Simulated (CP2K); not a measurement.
# Borylethylene: bond lengths and angles

Borylethylene (C₂H₅B), its geometry optimised with PBE in CP2K. Hydrogen atoms carry no label.

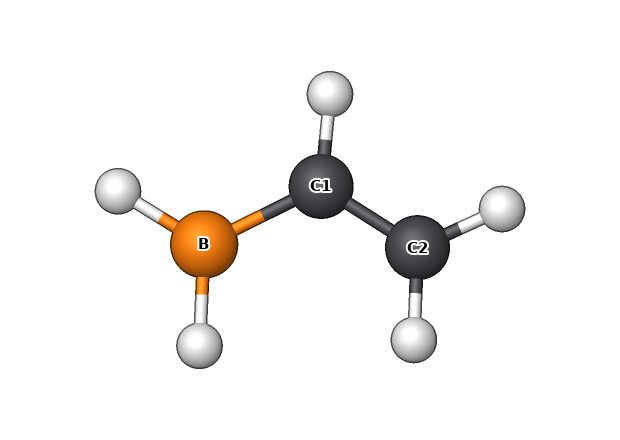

Among the bonds without hydrogen the shortest is a C–C bond with 1.352 Å, the longest a B–C bond with 1.536 Å.

| bond | length (Å) |
| --- | --- |
| B–C1 | 1.536 |
| C1–C2 | 1.352 |

```
  angle  degrees
B–C1–C2    121.1
```

Run time: 2.6 min on 2 threads of AMD EPYC 7B13 (Zen 3), shared host (CP2K, relaxation, PBE, C2H5B, 8 atoms, basis TZV2P-MOLOPT).
